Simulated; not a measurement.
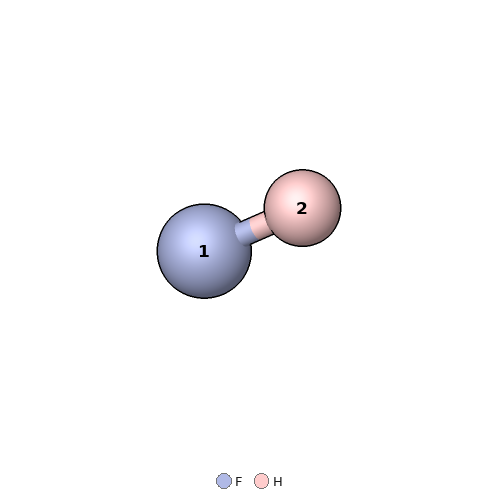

The geometry was computed by an optimisation with PBE0-D4/def2-TZVP. No frequency run is at hand to confirm it as a minimum.

Give the bond lengths.

```json
{"bond": "F1–H2", "length (Å)": "0.920"}
```

Run time: the PBE0-D4/def2-TZVP relaxation behind this took 1.7 s (wall time) on one NVIDIA H100 GPU, with 2 threads (processor not recorded). Shared GPU; development build.
